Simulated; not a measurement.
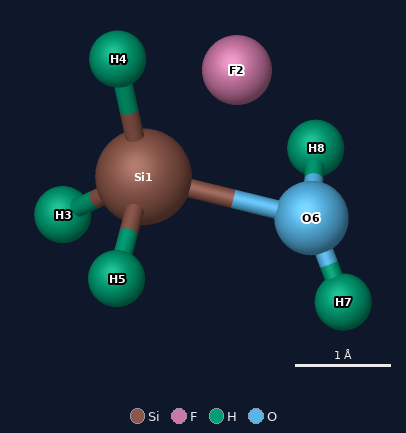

Fig. 1: The input geometry (ball-and-stick view, seen at a tilt; atoms are numbered from 1 in the order of the input).

Molecular dynamics of SiH$_{5}$OF (part 1 of 4)

SiH$_{5}$OF, computed with RHF/def2-SVP.

It belongs to a series of runs on one base structure; here: dynamics from the highest image of the converged band. Figures and captions count atoms from 1; the log counts them from 0 in places.

What the program printed:
```
Engine: dft, x86_64-unknown-linux-gnu
Functional definition: HF
  exchange = exact_x
  correlation = 0
724 factors; integrals over basis functions are off by at most 5.5e-4 eV
mean field evaluation 1: about -12675.5022 eV, gradient 3.3e1 eV
mean field evaluation 2: about -12675.5240 eV, gradient 3.3e1 eV
mean field evaluation 4: about -12677.6292 eV, gradient 2.2e0 eV
mean field evaluation 8: about -12677.6497 eV, gradient 8.7e-5 eV
mean field -12677.64969870 eV, -465.8950332075 hartree, gradient 1.5e-5 eV, S^2 0.000000; 0 other end points of the search recorded, 0 dependent functions left out
the calculation of the forces begins
reference -12677.64969870 eV, -465.8950332075 hartree; 18, 18 occupied and 53, 53 virtual orbitals, 724 factors
md step     0: t =     0.00 fs  T =   300.0 K  F+E_penalty+E_count = -12677.64969870 eV  E_kin = 0.232668 eV  conserved = -12677.41703070 eV  (33 SCF iters)
these checks for a lower state are left out or cut short: starts, cluster_reference, orbital_swaps, neighbouring_geometries, increment
724 factors; integrals over basis functions are off by at most 5.7e-4 eV
mean field evaluation 16: about -12677.6455 eV, gradient 3.2e-3 eV
mean field -12677.64545448 eV, -465.8948772354 hartree, gradient 3.4e-5 eV, S^2 0.000000; 0 other end points of the search recorded, 0 dependent functions left out
the calculation of the forces begins
reference -12677.64545448 eV, -465.8948772354 hartree; 18, 18 occupied and 53, 53 virtual orbitals, 724 factors
md step     1: t =     0.50 fs  T =   294.6 K  F+E_penalty+E_count = -12677.64545448 eV  E_kin = 0.228481 eV  conserved = -12677.41697369 eV  (32 SCF iters)
[... from here on the SCF iterations and repeated set-up lines of each step are left out, up to the last step ...]
md step     2: t =     1.00 fs  T =   279.3 K  F+E_penalty+E_count = -12677.63342785 eV  E_kin = 0.216604 eV  conserved = -12677.41682359 eV  (32 SCF iters)
md step     3: t =     1.50 fs  T =   257.1 K  F+E_penalty+E_count = -12677.61597786 eV  E_kin = 0.199365 eV  conserved = -12677.41661238 eV  (32 SCF iters)
md step     4: t =     2.00 fs  T =   232.2 K  F+E_penalty+E_count = -12677.59643785 eV  E_kin = 0.180055 eV  conserved = -12677.41638291 eV  (32 SCF iters)
md step     5: t =     2.50 fs  T =   209.2 K  F+E_penalty+E_count = -12677.57844207 eV  E_kin = 0.162265 eV  conserved = -12677.41617702 eV  (32 SCF iters)
md step     6: t =     3.00 fs  T =   192.4 K  F+E_penalty+E_count = -12677.56524612 eV  E_kin = 0.149215 eV  conserved = -12677.41603119 eV  (32 SCF iters)
md step     7: t =     3.50 fs  T =   184.6 K  F+E_penalty+E_count = -12677.55915152 eV  E_kin = 0.143180 eV  conserved = -12677.41597142 eV  (31 SCF iters)
md step     8: t =     4.00 fs  T =   187.1 K  F+E_penalty+E_count = -12677.56110021 eV  E_kin = 0.145086 eV  conserved = -12677.41601372 eV  (33 SCF iters)
md step     9: t =     4.50 fs  T =   198.9 K  F+E_penalty+E_count = -12677.57044166 eV  E_kin = 0.154276 eV  conserved = -12677.41616537 eV  (33 SCF iters)
md step    10: t =     5.00 fs  T =   217.2 K  F+E_penalty+E_count = -12677.58486650 eV  E_kin = 0.168445 eV  conserved = -12677.41642112 eV  (33 SCF iters)
md step    11: t =     5.50 fs  T =   237.0 K  F+E_penalty+E_count = -12677.60056253 eV  E_kin = 0.183812 eV  conserved = -12677.41675035 eV  (33 SCF iters)
md step    12: t =     6.00 fs  T =   252.3 K  F+E_penalty+E_count = -12677.61278071 eV  E_kin = 0.195703 eV  conserved = -12677.41707728 eV  (33 SCF iters)
md step    13: t =     6.50 fs  T =   257.7 K  F+E_penalty+E_count = -12677.61709202 eV  E_kin = 0.199825 eV  conserved = -12677.41726680 eV  (33 SCF iters)
md step    14: t =     7.00 fs  T =   250.5 K  F+E_penalty+E_count = -12677.61143354 eV  E_kin = 0.194267 eV  conserved = -12677.41716610 eV  (32 SCF iters)
md step    15: t =     7.50 fs  T =   234.0 K  F+E_penalty+E_count = -12677.59823799 eV  E_kin = 0.181510 eV  conserved = -12677.41672811 eV  (32 SCF iters)
md step    16: t =     8.00 fs  T =   217.5 K  F+E_penalty+E_count = -12677.58482470 eV  E_kin = 0.168677 eV  conserved = -12677.41614768 eV  (34 SCF iters)
md step    17: t =     8.50 fs  T =   212.0 K  F+E_penalty+E_count = -12677.58026282 eV  E_kin = 0.164451 eV  conserved = -12677.41581231 eV  (34 SCF iters)
md step    18: t =     9.00 fs  T =   223.9 K  F+E_penalty+E_count = -12677.58965870 eV  E_kin = 0.173667 eV  conserved = -12677.41599193 eV  (34 SCF iters)
md step    19: t =     9.50 fs  T =   249.9 K  F+E_penalty+E_count = -12677.61034899 eV  E_kin = 0.193788 eV  conserved = -12677.41656058 eV  (34 SCF iters)
md step    20: t =    10.00 fs  T =   279.4 K  F+E_penalty+E_count = -12677.63379005 eV  E_kin = 0.216677 eV  conserved = -12677.41711282 eV  (33 SCF iters)
md step    21: t =    10.50 fs  T =   301.9 K  F+E_penalty+E_count = -12677.65150672 eV  E_kin = 0.234179 eV  conserved = -12677.41732799 eV  (33 SCF iters)
md step    22: t =    11.00 fs  T =   313.1 K  F+E_penalty+E_count = -12677.65997727 eV  E_kin = 0.242813 eV  conserved = -12677.41716398 eV  (34 SCF iters)
md step    23: t =    11.50 fs  T =   315.5 K  F+E_penalty+E_count = -12677.66149740 eV  E_kin = 0.244718 eV  conserved = -12677.41677914 eV  (34 SCF iters)
md step    24: t =    12.00 fs  T =   316.6 K  F+E_penalty+E_count = -12677.66192412 eV  E_kin = 0.245551 eV  conserved = -12677.41637352 eV  (34 SCF iters)
md step    25: t =    12.50 fs  T =   324.3 K  F+E_penalty+E_count = -12677.66758898 eV  E_kin = 0.251491 eV  conserved = -12677.41609831 eV  (34 SCF iters)
md step    26: t =    13.00 fs  T =   344.0 K  F+E_penalty+E_count = -12677.68283133 eV  E_kin = 0.266787 eV  conserved = -12677.41604436 eV  (34 SCF iters)
md step    27: t =    13.50 fs  T =   376.8 K  F+E_penalty+E_count = -12677.70847442 eV  E_kin = 0.292219 eV  conserved = -12677.41625503 eV  (34 SCF iters)
md step    28: t =    14.00 fs  T =   418.3 K  F+E_penalty+E_count = -12677.74114836 eV  E_kin = 0.324428 eV  conserved = -12677.41672041 eV  (34 SCF iters)
md step    29: t =    14.50 fs  T =   459.4 K  F+E_penalty+E_count = -12677.77359345 eV  E_kin = 0.356257 eV  conserved = -12677.41733619 eV  (34 SCF iters)
md step    30: t =    15.00 fs  T =   488.3 K  F+E_penalty+E_count = -12677.79654027 eV  E_kin = 0.378690 eV  conserved = -12677.41785041 eV  (34 SCF iters)
md step    31: t =    15.50 fs  T =   496.3 K  F+E_penalty+E_count = -12677.80280473 eV  E_kin = 0.384914 eV  conserved = -12677.41789069 eV  (34 SCF iters)
md step    32: t =    16.00 fs  T =   484.4 K  F+E_penalty+E_count = -12677.79288592 eV  E_kin = 0.375689 eV  conserved = -12677.41719709 eV  (34 SCF iters)
md step    33: t =    16.50 fs  T =   467.2 K  F+E_penalty+E_count = -12677.77832831 eV  E_kin = 0.362306 eV  conserved = -12677.41602244 eV  (34 SCF iters)
md step    34: t =    17.00 fs  T =   466.9 K  F+E_penalty+E_count = -12677.77730534 eV  E_kin = 0.362105 eV  conserved = -12677.41520044 eV  (33 SCF iters)
md step    35: t =    17.50 fs  T =   498.7 K  F+E_penalty+E_count = -12677.80220476 eV  E_kin = 0.386773 eV  conserved = -12677.41543221 eV  (34 SCF iters)
md step    36: t =    18.00 fs  T =   558.4 K  F+E_penalty+E_count = -12677.84959476 eV  E_kin = 0.433102 eV  conserved = -12677.41649296 eV  (33 SCF iters)
md step    37: t =    18.50 fs  T =   626.6 K  F+E_penalty+E_count = -12677.90343311 eV  E_kin = 0.485935 eV  conserved = -12677.41749777 eV  (32 SCF iters)
md step    38: t =    19.00 fs  T =   683.5 K  F+E_penalty+E_count = -12677.94791663 eV  E_kin = 0.530089 eV  conserved = -12677.41782754 eV  (33 SCF iters)
md step    39: t =    19.50 fs  T =   721.5 K  F+E_penalty+E_count = -12677.97706538 eV  E_kin = 0.559563 eV  conserved = -12677.41750245 eV  (32 SCF iters)
md step    40: t =    20.00 fs  T =   745.5 K  F+E_penalty+E_count = -12677.99508078 eV  E_kin = 0.578192 eV  conserved = -12677.41688893 eV  (32 SCF iters)
md step    41: t =    20.50 fs  T =   766.9 K  F+E_penalty+E_count = -12678.01109506 eV  E_kin = 0.594754 eV  conserved = -12677.41634117 eV  (33 SCF iters)
md step    42: t =    21.00 fs  T =   796.3 K  F+E_penalty+E_count = -12678.03361295 eV  E_kin = 0.617545 eV  conserved = -12677.41606824 eV  (33 SCF iters)
md step    43: t =    21.50 fs  T =   839.2 K  F+E_penalty+E_count = -12678.06700258 eV  E_kin = 0.650854 eV  conserved = -12677.41614864 eV  (33 SCF iters)
md step    44: t =    22.00 fs  T =   894.2 K  F+E_penalty+E_count = -12678.11007452 eV  E_kin = 0.693504 eV  conserved = -12677.41657096 eV  (32 SCF iters)
md step    45: t =    22.50 fs  T =   952.9 K  F+E_penalty+E_count = -12678.15627054 eV  E_kin = 0.739039 eV  conserved = -12677.41723189 eV  (33 SCF iters)
md step    46: t =    23.00 fs  T =  1002.6 K  F+E_penalty+E_count = -12678.19548267 eV  E_kin = 0.777586 eV  conserved = -12677.41789672 eV  (33 SCF iters)
md step    47: t =    23.50 fs  T =  1031.2 K  F+E_penalty+E_count = -12678.21797213 eV  E_kin = 0.799783 eV  conserved = -12677.41818931 eV  (33 SCF iters)
md step    48: t =    24.00 fs  T =  1034.7 K  F+E_penalty+E_count = -12678.22020154 eV  E_kin = 0.802442 eV  conserved = -12677.41775939 eV  (33 SCF iters)
md step    49: t =    24.50 fs  T =  1022.6 K  F+E_penalty+E_count = -12678.20974363 eV  E_kin = 0.793067 eV  conserved = -12677.41667614 eV  (32 SCF iters)
md step    50: t =    25.00 fs  T =  1015.8 K  F+E_penalty+E_count = -12678.20353427 eV  E_kin = 0.787852 eV  conserved = -12677.41568192 eV  (32 SCF iters)
md step    51: t =    25.50 fs  T =  1032.7 K  F+E_penalty+E_count = -12678.21656235 eV  E_kin = 0.800892 eV  conserved = -12677.41567077 eV  (32 SCF iters)
md step    52: t =    26.00 fs  T =  1073.2 K  F+E_penalty+E_count = -12678.24901347 eV  E_kin = 0.832309 eV  conserved = -12677.41670405 eV  (33 SCF iters)
md step    53: t =    26.50 fs  T =  1118.6 K  F+E_penalty+E_count = -12678.28545690 eV  E_kin = 0.867537 eV  conserved = -12677.41792027 eV  (32 SCF iters)
md step    54: t =    27.00 fs  T =  1146.0 K  F+E_penalty+E_count = -12678.30725313 eV  E_kin = 0.888764 eV  conserved = -12677.41848865 eV  (31 SCF iters)
md step    55: t =    27.50 fs  T =  1143.4 K  F+E_penalty+E_count = -12678.30506140 eV  E_kin = 0.886801 eV  conserved = -12677.41825992 eV  (32 SCF iters)
md step    56: t =    28.00 fs  T =  1114.2 K  F+E_penalty+E_count = -12678.28174319 eV  E_kin = 0.864163 eV  conserved = -12677.41758027 eV  (31 SCF iters)
md step    57: t =    28.50 fs  T =  1071.1 K  F+E_penalty+E_count = -12678.24756767 eV  E_kin = 0.830708 eV  conserved = -12677.41685989 eV  (33 SCF iters)
md step    58: t =    29.00 fs  T =  1028.3 K  F+E_penalty+E_count = -12678.21386967 eV  E_kin = 0.797503 eV  conserved = -12677.41636622 eV  (32 SCF iters)
md step    59: t =    29.50 fs  T =   995.9 K  F+E_penalty+E_count = -12678.18861785 eV  E_kin = 0.772399 eV  conserved = -12677.41621899 eV  (22 SCF iters)
md step    60: t =    30.00 fs  T =   977.2 K  F+E_penalty+E_count = -12678.17429862 eV  E_kin = 0.757862 eV  conserved = -12677.41643698 eV  (22 SCF iters)
md step    61: t =    30.50 fs  T =   967.8 K  F+E_penalty+E_count = -12678.16754912 eV  E_kin = 0.750599 eV  conserved = -12677.41695040 eV  (29 SCF iters)
md step    62: t =    31.00 fs  T =   957.8 K  F+E_penalty+E_count = -12678.16039224 eV  E_kin = 0.742830 eV  conserved = -12677.41756233 eV  (21 SCF iters)
md step    63: t =    31.50 fs  T =   935.6 K  F+E_penalty+E_count = -12678.14352635 eV  E_kin = 0.725598 eV  conserved = -12677.41792854 eV  (21 SCF iters)
md step    64: t =    32.00 fs  T =   894.9 K  F+E_penalty+E_count = -12678.11171334 eV  E_kin = 0.694029 eV  conserved = -12677.41768414 eV  (21 SCF iters)
md step    65: t =    32.50 fs  T =   841.1 K  F+E_penalty+E_count = -12678.06907210 eV  E_kin = 0.652287 eV  conserved = -12677.41678488 eV  (21 SCF iters)
md step    66: t =    33.00 fs  T =   791.0 K  F+E_penalty+E_count = -12678.02924722 eV  E_kin = 0.613458 eV  conserved = -12677.41578912 eV  (21 SCF iters)
md step    67: t =    33.50 fs  T =   762.6 K  F+E_penalty+E_count = -12678.00696612 eV  E_kin = 0.591461 eV  conserved = -12677.41550539 eV  (21 SCF iters)
md step    68: t =    34.00 fs  T =   761.2 K  F+E_penalty+E_count = -12678.00647875 eV  E_kin = 0.590344 eV  conserved = -12677.41613466 eV  (21 SCF iters)
md step    69: t =    34.50 fs  T =   775.8 K  F+E_penalty+E_count = -12678.01870976 eV  E_kin = 0.601668 eV  conserved = -12677.41704190 eV  (21 SCF iters)
md step    70: t =    35.00 fs  T =   790.0 K  F+E_penalty+E_count = -12678.03020649 eV  E_kin = 0.612707 eV  conserved = -12677.41749967 eV  (20 SCF iters)
md step    71: t =    35.50 fs  T =   794.9 K  F+E_penalty+E_count = -12678.03381847 eV  E_kin = 0.616496 eV  conserved = -12677.41732212 eV  (22 SCF iters)
md step    72: t =    36.00 fs  T =   793.2 K  F+E_penalty+E_count = -12678.03192686 eV  E_kin = 0.615152 eV  conserved = -12677.41677512 eV  (22 SCF iters)
md step    73: t =    36.50 fs  T =   795.1 K  F+E_penalty+E_count = -12678.03284892 eV  E_kin = 0.616645 eV  conserved = -12677.41620350 eV  (21 SCF iters)
md step    74: t =    37.00 fs  T =   812.0 K  F+E_penalty+E_count = -12678.04558080 eV  E_kin = 0.629744 eV  conserved = -12677.41583681 eV  (22 SCF iters)
md step    75: t =    37.50 fs  T =   851.3 K  F+E_penalty+E_count = -12678.07601846 eV  E_kin = 0.660232 eV  conserved = -12677.41578625 eV  (21 SCF iters)
md step    76: t =    38.00 fs  T =   914.1 K  F+E_penalty+E_count = -12678.12501475 eV  E_kin = 0.708926 eV  conserved = -12677.41608856 eV  (22 SCF iters)
md step    77: t =    38.50 fs  T =   994.2 K  F+E_penalty+E_count = -12678.18777488 eV  E_kin = 0.771069 eV  conserved = -12677.41670634 eV  (22 SCF iters)
md step    78: t =    39.00 fs  T =  1079.4 K  F+E_penalty+E_count = -12678.25461915 eV  E_kin = 0.837144 eV  conserved = -12677.41747544 eV  (21 SCF iters)
md step    79: t =    39.50 fs  T =  1155.0 K  F+E_penalty+E_count = -12678.31381768 eV  E_kin = 0.895755 eV  conserved = -12677.41806264 eV  (21 SCF iters)
md step    80: t =    40.00 fs  T =  1210.5 K  F+E_penalty+E_count = -12678.35688252 eV  E_kin = 0.938817 eV  conserved = -12677.41806586 eV  (21 SCF iters)
md step    81: t =    40.50 fs  T =  1246.9 K  F+E_penalty+E_count = -12678.38444522 eV  E_kin = 0.967084 eV  conserved = -12677.41736091 eV  (21 SCF iters)
md step    82: t =    41.00 fs  T =  1277.8 K  F+E_penalty+E_count = -12678.40750050 eV  E_kin = 0.991045 eV  conserved = -12677.41645571 eV  (20 SCF iters)
md step    83: t =    41.50 fs  T =  1319.3 K  F+E_penalty+E_count = -12678.43944649 eV  E_kin = 1.023228 eV  conserved = -12677.41621872 eV  (33 SCF iters)
md step    84: t =    42.00 fs  T =  1375.2 K  F+E_penalty+E_count = -12678.48349560 eV  E_kin = 1.066547 eV  conserved = -12677.41694860 eV  (32 SCF iters)
md step    85: t =    42.50 fs  T =  1431.8 K  F+E_penalty+E_count = -12678.52847559 eV  E_kin = 1.110481 eV  conserved = -12677.41799431 eV  (32 SCF iters)
md step    86: t =    43.00 fs  T =  1469.4 K  F+E_penalty+E_count = -12678.55816118 eV  E_kin = 1.139645 eV  conserved = -12677.41851614 eV  (32 SCF iters)
md step    87: t =    43.50 fs  T =  1476.9 K  F+E_penalty+E_count = -12678.56372174 eV  E_kin = 1.145454 eV  conserved = -12677.41826804 eV  (33 SCF iters)
md step    88: t =    44.00 fs  T =  1457.6 K  F+E_penalty+E_count = -12678.54799073 eV  E_kin = 1.130438 eV  conserved = -12677.41755307 eV  (32 SCF iters)
md step    89: t =    44.50 fs  T =  1424.3 K  F+E_penalty+E_count = -12678.52142698 eV  E_kin = 1.104641 eV  conserved = -12677.41678627 eV  (32 SCF iters)
md step    90: t =    45.00 fs  T =  1392.0 K  F+E_penalty+E_count = -12678.49584180 eV  E_kin = 1.079563 eV  conserved = -12677.41627835 eV  (32 SCF iters)
md step    91: t =    45.50 fs  T =  1371.4 K  F+E_penalty+E_count = -12678.47971486 eV  E_kin = 1.063636 eV  conserved = -12677.41607885 eV  (32 SCF iters)
md step    92: t =    46.00 fs  T =  1366.7 K  F+E_penalty+E_count = -12678.47621574 eV  E_kin = 1.059960 eV  conserved = -12677.41625550 eV  (32 SCF iters)
md step    93: t =    46.50 fs  T =  1374.2 K  F+E_penalty+E_count = -12678.48252085 eV  E_kin = 1.065766 eV  conserved = -12677.41675462 eV  (32 SCF iters)
md step    94: t =    47.00 fs  T =  1384.1 K  F+E_penalty+E_count = -12678.49084867 eV  E_kin = 1.073456 eV  conserved = -12677.41739233 eV  (33 SCF iters)
md step    95: t =    47.50 fs  T =  1384.5 K  F+E_penalty+E_count = -12678.49157639 eV  E_kin = 1.073753 eV  conserved = -12677.41782374 eV  (33 SCF iters)
md step    96: t =    48.00 fs  T =  1368.0 K  F+E_penalty+E_count = -12678.47863149 eV  E_kin = 1.060951 eV  conserved = -12677.41768029 eV  (33 SCF iters)
md step    97: t =    48.50 fs  T =  1338.3 K  F+E_penalty+E_count = -12678.45484881 eV  E_kin = 1.037934 eV  conserved = -12677.41691519 eV  (33 SCF iters)
md step    98: t =    49.00 fs  T =  1310.0 K  F+E_penalty+E_count = -12678.43209531 eV  E_kin = 1.016012 eV  conserved = -12677.41608292 eV  (33 SCF iters)
md step    99: t =    49.50 fs  T =  1298.2 K  F+E_penalty+E_count = -12678.42278735 eV  E_kin = 1.006836 eV  conserved = -12677.41595182 eV  (33 SCF iters)
md step   100: t =    50.00 fs  T =  1305.2 K  F+E_penalty+E_count = -12678.42887173 eV  E_kin = 1.012228 eV  conserved = -12677.41664392 eV  (34 SCF iters)
md step   101: t =    50.50 fs  T =  1318.6 K  F+E_penalty+E_count = -12678.44014266 eV  E_kin = 1.022659 eV  conserved = -12677.41748345 eV  (33 SCF iters)
md step   102: t =    51.00 fs  T =  1322.9 K  F+E_penalty+E_count = -12678.44380811 eV  E_kin = 1.026003 eV  conserved = -12677.41780523 eV  (33 SCF iters)
md step   103: t =    51.50 fs  T =  1311.0 K  F+E_penalty+E_count = -12678.43433266 eV  E_kin = 1.016793 eV  conserved = -12677.41754010 eV  (34 SCF iters)
md step   104: t =    52.00 fs  T =  1287.1 K  F+E_penalty+E_count = -12678.41517315 eV  E_kin = 0.998189 eV  conserved = -12677.41698396 eV  (35 SCF iters)
md step   105: t =    52.50 fs  T =  1261.3 K  F+E_penalty+E_count = -12678.39464963 eV  E_kin = 0.978215 eV  conserved = -12677.41643436 eV  (34 SCF iters)
md step   106: t =    53.00 fs  T =  1244.6 K  F+E_penalty+E_count = -12678.38132197 eV  E_kin = 0.965265 eV  conserved = -12677.41605714 eV  (34 SCF iters)
md step   107: t =    53.50 fs  T =  1244.5 K  F+E_penalty+E_count = -12678.38114608 eV  E_kin = 0.965207 eV  conserved = -12677.41593950 eV  (35 SCF iters)
md step   108: t =    54.00 fs  T =  1263.4 K  F+E_penalty+E_count = -12678.39593647 eV  E_kin = 0.979805 eV  conserved = -12677.41613144 eV  (34 SCF iters)
md step   109: t =    54.50 fs  T =  1297.1 K  F+E_penalty+E_count = -12678.42261471 eV  E_kin = 1.006002 eV  conserved = -12677.41661288 eV  (34 SCF iters)
md step   110: t =    55.00 fs  T =  1336.4 K  F+E_penalty+E_count = -12678.45371769 eV  E_kin = 1.036494 eV  conserved = -12677.41722383 eV  (33 SCF iters)
md step   111: t =    55.50 fs  T =  1369.9 K  F+E_penalty+E_count = -12678.48011573 eV  E_kin = 1.062475 eV  conserved = -12677.41764090 eV  (33 SCF iters)
md step   112: t =    56.00 fs  T =  1390.7 K  F+E_penalty+E_count = -12678.49606417 eV  E_kin = 1.078551 eV  conserved = -12677.41751295 eV  (33 SCF iters)
md step   113: t =    56.50 fs  T =  1402.2 K  F+E_penalty+E_count = -12678.50426789 eV  E_kin = 1.087473 eV  conserved = -12677.41679539 eV  (34 SCF iters)
md step   114: t =    57.00 fs  T =  1418.4 K  F+E_penalty+E_count = -12678.51603659 eV  E_kin = 1.100042 eV  conserved = -12677.41599461 eV  (34 SCF iters)
md step   115: t =    57.50 fs  T =  1454.0 K  F+E_penalty+E_count = -12678.54349505 eV  E_kin = 1.127673 eV  conserved = -12677.41582246 eV  (27 SCF iters)
```

Cost: the run behind this (8 atoms in its input) took 85 s (wall time) on one thread of Intel Xeon 6975P-C (Granite Rapids), with a peak memory of 0.12 GiB. Launch command: `dft run input.yaml --threads 1 --pin off --max-ram 2048MiB --backend cpu --events-out ev --progress --plain --runs-dir out`. The host was shared, and the program was a development build.
